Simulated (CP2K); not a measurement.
# CH4F3NTi (SMILES C[NH][Ti]([F])([F])[F]): GFN2-xTB

What is the vertical electron affinity of CH4F3NTi at GFN2-xTB? 

Program for the calculation: CP2K 2026.2.

1 further run of the same task is left out (set aside as unsound or not needed).

## (1) The molecule

The species is CH4F3NTi (10 atoms), meant as a singlet with charge 0. SMILES: `C[NH][Ti]([F])([F])[F]`. Geometry: a rough force-field guess.

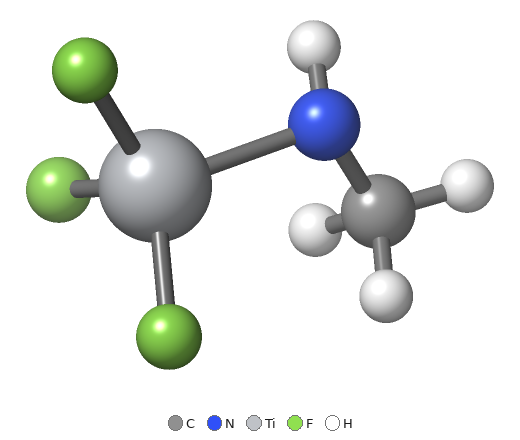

Viewed from a chosen angle; carbon grey, nitrogen blue, titanium light grey, fluorine green, hydrogen white.

## (2) Energy and forces at GFN2-xTB

Contents of molecule.xyz:

```xyz
10

C     -0.049800    -1.072800     1.006800
N      0.836300    -0.020700     0.533100
Ti    -0.162100     1.081400    -0.918500
F     -0.497900    -0.045900    -2.391600
F      1.019500     2.490600    -1.523400
F     -1.737800     1.842800    -0.168900
H     -0.432400    -1.627700     0.138300
H     -0.925600    -0.513700     1.471900
H      0.401300    -1.676100     1.775400
H      1.631500    -0.509100     0.080000
```

Contents of mol.inp:

```
&GLOBAL
  PROJECT mol
  RUN_TYPE ENERGY_FORCE
  PRINT_LEVEL MEDIUM
&END GLOBAL
&FORCE_EVAL
  METHOD Quickstep
  &DFT
    CHARGE 0
    MULTIPLICITY 1
    &QS
      METHOD XTB
      EPS_DEFAULT 1.0E-10
      &XTB
        GFN_TYPE TBLITE
        &TBLITE
          METHOD GFN2
        &END TBLITE
        CHECK_ATOMIC_CHARGES F
      &END XTB
    &END QS
    &POISSON
      PERIODIC NONE
      POISSON_SOLVER ANALYTIC
    &END POISSON
    &SCF
      SCF_GUESS ATOMIC
      EPS_SCF 1.0E-06
      MAX_SCF 150
      ADDED_MOS 8
      &DIAGONALIZATION
        ALGORITHM STANDARD
      &END DIAGONALIZATION
      &MIXING
        METHOD DIRECT_P_MIXING
        ALPHA 0.4
      &END MIXING
    &END SCF
    &PRINT
      &MOMENTS
        PERIODIC F
        REFERENCE COM
        MAX_MOMENT 1
      &END MOMENTS
      &MO ON
        ENERGIES T
        OCCUPATION_NUMBERS T
        NDIGITS 6
        &EACH
          QS_SCF 0
        &END EACH
        ADD_LAST NUMERIC
      &END MO
      &HIRSHFELD OFF
      &END HIRSHFELD
    &END PRINT
  &END DFT
  &SUBSYS
    &CELL
      ABC [angstrom] 11.4 12.2 12.2
      PERIODIC NONE
    &END CELL
    &TOPOLOGY
      COORD_FILE_NAME molecule.xyz
      COORD_FILE_FORMAT XYZ
      &CENTER_COORDINATES
      &END CENTER_COORDINATES
    &END TOPOLOGY
  &END SUBSYS
  &PRINT
    &FORCES ON
    &END FORCES
  &END PRINT
&END FORCE_EVAL
```

The run is started by

```console
OMP_NUM_THREADS=1 cp2k.psmp mol.inp > mol.out
```

Log:

```text
CP2K| version string:                                       CP2K version 2026.2
 CP2K| Input file name                                                   mol.inp

 GLOBAL| Basis set file name                                           BASIS_SET
 GLOBAL| Potential file name                                           POTENTIAL
 GLOBAL| Coordinate file name                                       molecule.xyz
 GLOBAL| Method name                                                        CP2K
 GLOBAL| Project name                                                        mol
 GLOBAL| Run type                                                   ENERGY_FORCE
 GLOBAL| FFT library                                                       FFTW3
 GLOBAL| Diagonalization library                                       ScaLAPACK
 GLOBAL| Global print level                                               MEDIUM
 GLOBAL| Total number of message passing processes                             1
 GLOBAL| Number of threads for this process                                    1
 GLOBAL| CPU model name                          Intel(R) Xeon(R) Platinum 8488C

 CELL| Volume [angstrom^3]:                                          1696.776000
 CELL| Vector a [angstrom]:      11.400     0.000     0.000   |a| =    11.400000
 CELL| Vector b [angstrom]:       0.000    12.200     0.000   |b| =    12.200000
 CELL| Vector c [angstrom]:       0.000     0.000    12.200   |c| =    12.200000
 CELL| Angle (b,c), alpha [degree]:                                    90.000000
 CELL| Angle (a,c), beta  [degree]:                                    90.000000
 CELL| Angle (a,b), gamma [degree]:                                    90.000000
 CELL| Numerically orthorhombic:                                             YES
 CELL| Periodicity                                                          NONE

 GENERATE|  Preliminary Number of Bonds generated:                             0
 GENERATE|  Achieved consistency in connectivity generation.

                  #####   #####        #     #   #     #       #
                 #     # #     #      #    ##### #     #   # #####  ####
                 #     # #           #       #   ###   #       #   #    #
                 #     #  #####     #        #   #  #  #   #   #   ######
                 #   # #       #   #         #   #   # #   #   #   #
                 #    #  #     #  #          #   #  #  # # #   #    #   #
                  #### #  #####  #           #   ###   ##  #   #     ###

                                   GFN2-xTB
                                 Version 0.0

 xTB| Parameter file                                             xTB1_parameters
 xTB| Basis expansion STO-NG                                                   6
 xTB| Basis expansion STO-NG for Hydrogen                                      4
 xTB| Repulsive pair potential accuracy                               0.1000E-09
 xTB| Repulsive enhancement factor                                      0.000000
 xTB| Halogen interaction potential                                            T
 xTB| Halogen interaction potential cutoff radius                         20.000
 xTB| Nonbonded interactions                                                   F
 xTB| vdW potential type:                                              DFTD3(BJ)
 xTB| D3 Dispersion: Parameter                                         dftd3.dat
 xTB| Huckel constants ks kp kd                        1.850     2.250     2.000
 xTB| Huckel constants ksp k2sh                                  2.080     2.850
 xTB| Mataga-Nishimoto exponent                                            2.000
 xTB| Repulsion potential exponent                                         1.500
 xTB| Coordination number scaling kcn(s) kcn(p) kc     0.006    -0.003    -0.005
 xTB| Electronegativity scaling                                           -0.007
 xTB| Halogen potential scaling kxr kx2                          1.300     0.440
 xTB| SCC mixer:                                                       AUTO
 xTB| tblite accuracy:                                                 1.000E+00
 xTB| tblite SCC mixer damping:                                            0.400
 xTB| tblite SCC mixer iterations:                                           250
 xTB| tblite SCC mixer memory:                                               250
 xTB| tblite SCC mixer solver:                                         GVD
 xTB| tblite SCC mixer omega0:                                         1.000E-02
 xTB| tblite SCC mixer min weight:                                     1.000E+00
 xTB| tblite SCC mixer max weight:                                     1.000E+05
 xTB| tblite SCC mixer weight factor:                                  1.000E-02

 ATOMIC KIND INFORMATION

  1. Atomic kind: C                                     Number of atoms:       1

     Orbital Basis Set                                                 C _STO-4G

       Number of orbital shell sets:                                           2
       Number of orbital shells:                                               2
       Number of primitive Cartesian functions:                                8
       Number of Cartesian basis functions:                                    4
       Number of spherical basis functions:                                    4
       Norm type:                                                              3

     AE Potential information for                                         Carbon
       Gaussian exponent of the core charge distribution:               3.373250
       Electronic configuration (s p d ...):                       2   2   0   0

[... 126 lines left out ...]
 Number of orbital functions:                                                 33
 Number of independent orbital functions:                                     33

 SCF WAVEFUNCTION OPTIMIZATION

  Step     Update method      Time    Convergence         Total energy    Change
  ------------------------------------------------------------------------------
     1 TBLite/Diag 0.40E+00    0.0     1.48692839       -19.3344264026 -1.93E+01
     2 TBLite/Diag 0.40E+00    0.0     1.64640663       -22.3893960255 -3.05E+00
     3 TBLite/Diag 0.40E+00    0.0     0.14118642       -22.7659273826 -3.77E-01
     4 TBLite/Diag 0.40E+00    0.0     0.17431401       -23.0011352729 -2.35E-01
     5 TBLite/Diag 0.40E+00    0.0     0.01442558       -22.9904865455  1.06E-02
     6 TBLite/Diag 0.40E+00    0.0     0.09122276       -23.0192569155 -2.88E-02
     7 TBLite/Diag 0.40E+00    0.0     0.00899996       -23.0179761756  1.28E-03
     8 TBLite/Diag 0.40E+00    0.0     0.10852957       -22.9439886996  7.40E-02
     9 TBLite/Diag 0.40E+00    0.0     0.09798837       -22.8563462341  8.76E-02
    10 TBLite/Diag 0.40E+00    0.0     0.02249529       -22.8770377421 -2.07E-02
    11 TBLite/Diag 0.40E+00    0.0     0.09818140       -22.9479441752 -7.09E-02
    12 TBLite/Diag 0.40E+00    0.0     0.02241730       -22.9644258220 -1.65E-02
    13 TBLite/Diag 0.40E+00    0.0     0.00362841       -22.9685429694 -4.12E-03
    14 TBLite/Diag 0.40E+00    0.0     0.00833646       -22.9655846425  2.96E-03
    15 TBLite/Diag 0.40E+00    0.0     0.00344741       -22.9665505777 -9.66E-04
    16 TBLite/Diag 0.40E+00    0.0     0.00104756       -22.9666577249 -1.07E-04
    17 TBLite/Diag 0.40E+00    0.0     0.00021014       -22.9664357297  2.22E-04
    18 TBLite/Diag 0.40E+00    0.0     0.00012435       -22.9663616710  7.41E-05
    19 TBLite/Diag 0.40E+00    0.0     0.00001010       -22.9663595529  2.12E-06
    20 TBLite/Diag 0.40E+00    0.0     0.00001346       -22.9663673755 -7.82E-06
    21 TBLite/Diag 0.40E+00    0.0     0.00000050       -22.9663670102  3.65E-07

  *** SCF run converged in    21 steps ***

  Core Hamiltonian energy:                                    -23.22394052980533
  Repulsive potential energy:                                   0.08318323304160
  Electrostatic energy:                                         0.17876442648068
  Self-consistent dispersion energy:                           -0.00438064662144
  Non-self consistent dispersion energy:                        0.00000650672628
  Correction for halogen bonding:                               0.00000000000000
  Electronic entropic energy:                                  -0.00000000000000
  Fermi energy:                                                -0.26020635283124

  Total energy:                                               -22.96636701017821
  Total energy (extrapolated to T->0):                        -22.96636701017821

 MULLIKEN POPULATION ANALYSIS

  # Atom   Element   Kind        Atomic population                    Net charge
       1     C          1                 4.033256                     -0.033256
       2     N          2                 5.396899                     -0.396899
       3     Ti         3                 2.878353                      1.121647
[... 6 lines of this table left out ...]
      10     H          5                 0.811440                      0.188560
 # Total charge                          38.000000                      0.000000

 TB_DIPOLE| Dipole type                                             non-periodic
 TB_DIPOLE| Ref. Point [Bohr]      10.60477144      12.37813038      10.72983464
 TB_DIPOLE| Moment [a.u.]           0.29109946      -1.54701331       1.17124518
 TB_DIPOLE| Moment [Debye]          0.73990097      -3.93211526       2.97700802
 TB_DIPOLE| Derivative [a.u.]       0.00000000       0.00000000       0.00000000

 MO| EIGENVALUES AND OCCUPATION NUMBERS
 MO|
 MO|  Index      Eigenvalue [a.u.]        Eigenvalue [eV]             Occupation
 MO|      1              -0.883740             -24.047791               2.000000
 MO|      2              -0.876372             -23.847294               2.000000
 MO|      3              -0.859197             -23.379947               2.000000
[... 29 lines of this table left out ...]
 MO|     33               0.627649              17.079199               0.000000
 MO| Sum:                                                              38.000000
 MO| E(Fermi):           -0.260206 a.u.         -7.080575 eV
 MO| Band gap:            0.147318 a.u.          4.008718 eV

 ENERGY| Total FORCE_EVAL ( QS ) energy [hartree]            -22.966367010178207

 FORCES| Atomic forces [hartree/bohr]
 FORCES|   Atom     x               y               z               |f|
 FORCES|      1 -3.44416889E-02  2.48398161E-02  1.45734003E-03   4.24896486E-02
 FORCES|      2  2.14890920E-03  2.67630342E-02 -2.84757596E-02   3.91375356E-02
 FORCES|      3  1.22176915E-02  5.60558579E-03  1.02395431E-02   1.68980123E-02
[... 7 lines of this table left out ...]
 FORCES| Sum     7.80625564E-17 -1.41379963E-16 -4.11996826E-17
 FORCES| Total atomic force                                       1.66671745E-16

 MEMORY| Estimated peak process memory [MiB]                                 189

 -------------------------------------------------------------------------------
 ----                             MULTIGRID INFO                            ----
 -------------------------------------------------------------------------------
 total grid count     :          1482              cutoff [a.u.]            1.00

 -------------------------------------------------------------------------------
 -                                                                             -
 -                                T I M I N G                                  -
 -                                                                             -
 -------------------------------------------------------------------------------
 SUBROUTINE                       CALLS  ASD         SELF TIME        TOTAL TIME
                                MAXIMUM       AVERAGE  MAXIMUM  AVERAGE  MAXIMUM
 CP2K                                 1  1.0    0.004    0.004    0.070    0.070
 qs_forces                            1  2.0    0.000    0.000    0.059    0.059
 qs_energies                          1  3.0    0.000    0.000    0.056    0.056
 scf_env_do_scf                       1  4.0    0.000    0.000    0.051    0.051
 scf_env_do_scf_inner_loop           21  5.0    0.005    0.005    0.051    0.051
 qs_scf_new_mos                      21  6.0    0.000    0.000    0.036    0.036
 cp_dbcsr_plus_fm_fm_t               23  7.9    0.000    0.000    0.019    0.019
 calculate_dm_sparse                 22  7.0    0.000    0.000    0.018    0.018
 dbcsr_multiply_generic              23  8.9    0.001    0.001    0.014    0.014
 copy_dbcsr_to_fm                    43  7.4    0.000    0.000    0.009    0.009
 dbcsr_complete_redistribute         89  9.2    0.004    0.004    0.008    0.008
 eigensolver                         22  7.0    0.001    0.001    0.008    0.008
 rebuild_ks_matrix                   22  6.9    0.000    0.000    0.007    0.007
 build_tblite_ks_matrix              22  7.9    0.007    0.007    0.007    0.007
 make_m2s                            46  9.9    0.000    0.000    0.007    0.007
 -------------------------------------------------------------------------------

 -------------------------------------------------------------------------------
```

It took 1.1 s on 1 thread of Intel Xeon Platinum 8488C (Sapphire Rapids), shared host; peak memory 0.19 GiB.

[end of part 1 of 2]
